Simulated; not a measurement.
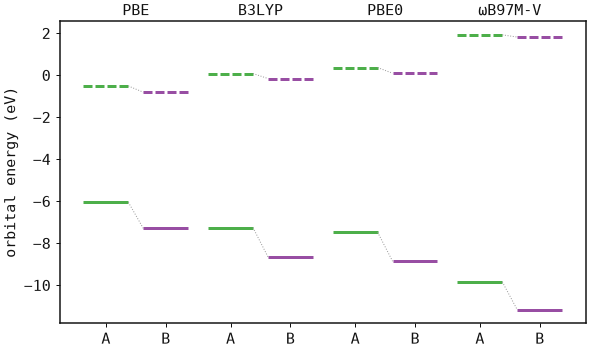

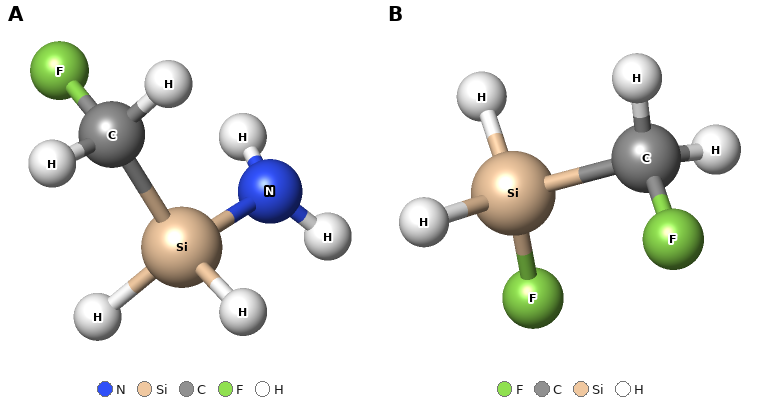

One change: A, CH₆FNSi (SMILES N[SiH2]CF), becomes B, CH₄F₂Si (SMILES FC[SiH2]F). NH₂ on Si is replaced by F. HOMO (solid) and LUMO (dashed) computed in def2-TZVPP at PBE0-D4/def2-TZVP geometries, both minima by their frequencies, gas phase. Empty levels above zero depend strongly on the basis.

What does the change do to HOMO and LUMO?

Answer. PBE: the HOMO falls by 1.25 eV, the LUMO falls by 0.30 eV, and the separation goes from 5.53 to 6.48 eV. B3LYP: the HOMO falls by 1.39 eV, the LUMO falls by 0.24 eV, and the separation goes from 7.34 to 8.49 eV. PBE0: the HOMO falls by 1.38 eV, the LUMO falls by 0.27 eV, and the separation goes from 7.84 to 8.95 eV. ωB97M-V: the HOMO falls by 1.33 eV, the LUMO falls by 0.10 eV, and the separation goes from 11.76 to 12.99 eV.

Do the functionals agree on the effect?

Answer. They agree on the direction for both levels; the HOMO shift lies between −1.39 and −1.25 eV and the LUMO shift between −0.30 and −0.10 eV, while the separations themselves differ by up to 6.5 eV between functionals.

Note: one conformer of each flexible molecule.
